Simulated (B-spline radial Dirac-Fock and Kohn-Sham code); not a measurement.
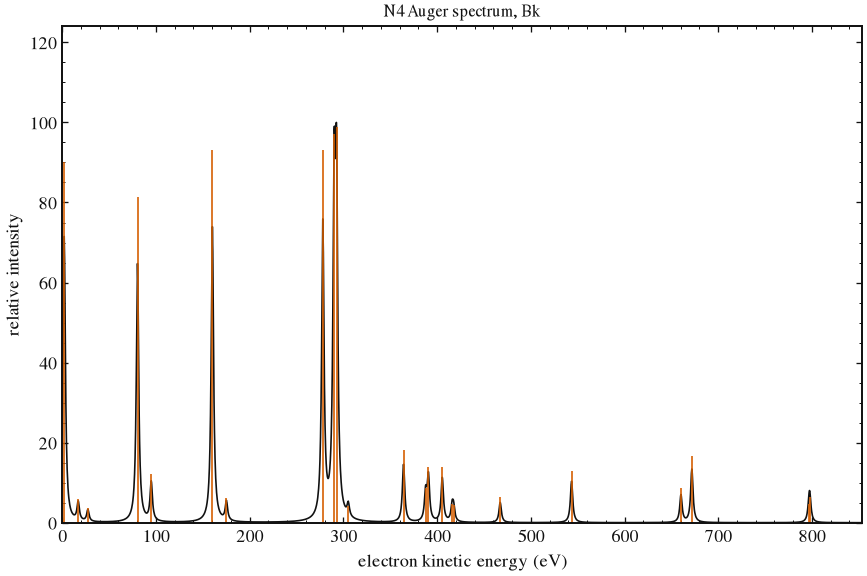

**Figure.** Auger and Coster–Kronig groups that fill an N4 (4d3/2) hole, broadened by 3.0 eV full width. Kinetic energies count from the vacuum level; very weak lines are left out. Species: neutral Bk, configuration [Rn] 5f7 6d2 7s2, which is not the ground configuration. Level of theory: independent-particle Coulomb rates on relativistic LDA orbitals, configuration-average energies from Dirac–Fock; calculated with a B-spline radial code. Widths ruled by Coster–Kronig decay come out up to twice the measured ones in this model.

The strongest group is N4-N7O4 at 292.7 eV (13 % of the non-radiative width), followed by N4-N6O5 at 290.1 eV (13 %), N4-N6O4 at 278.1 eV (13 %), N4-N6O3 at 160.2 eV (13 %). The lines shown span 2.084 eV to 797.8 eV.
